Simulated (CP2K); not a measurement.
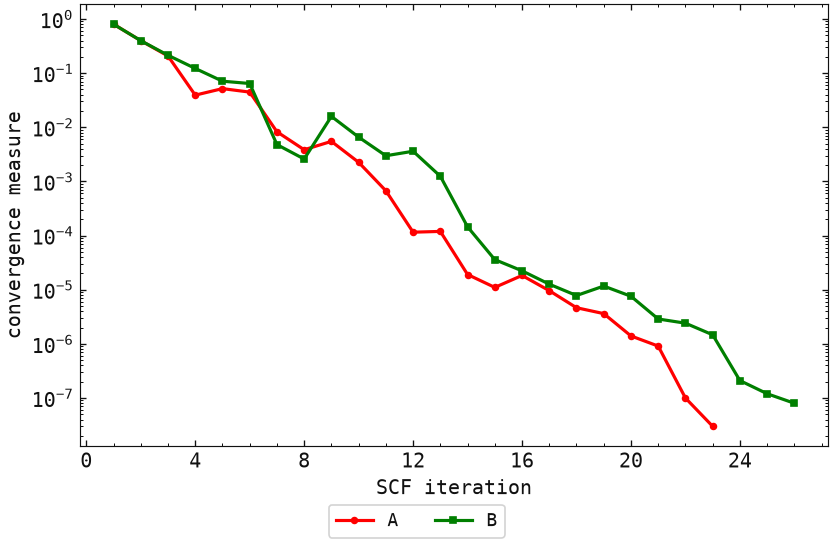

Two SCF runs that differ in one setting.
System: AgHO.
Method: RHF MP2, ccGRB-T in CP2K.

A: eps_diis set to 1.0 (from 0.1)
B: usual settings

Which runs converged, and in how many iterations?

Answer. Run A converged in 23 iterations. Run B converged in 26 iterations. CP2K mixes the density linearly, with weight alpha, until the error falls below EPS_DIIS, and only then turns to DIIS. That happens at step 6 with the usual settings and at step 3 in the changed run. Both end at the same energy within 1 meV.

Cost: of two timed runs behind this (inputs of 3 atoms), the shorter needed 83 s of wall time and the longer 84 s, on one thread of Arm Neoverse V1. The hosts were shared with other jobs, which can slow a run.
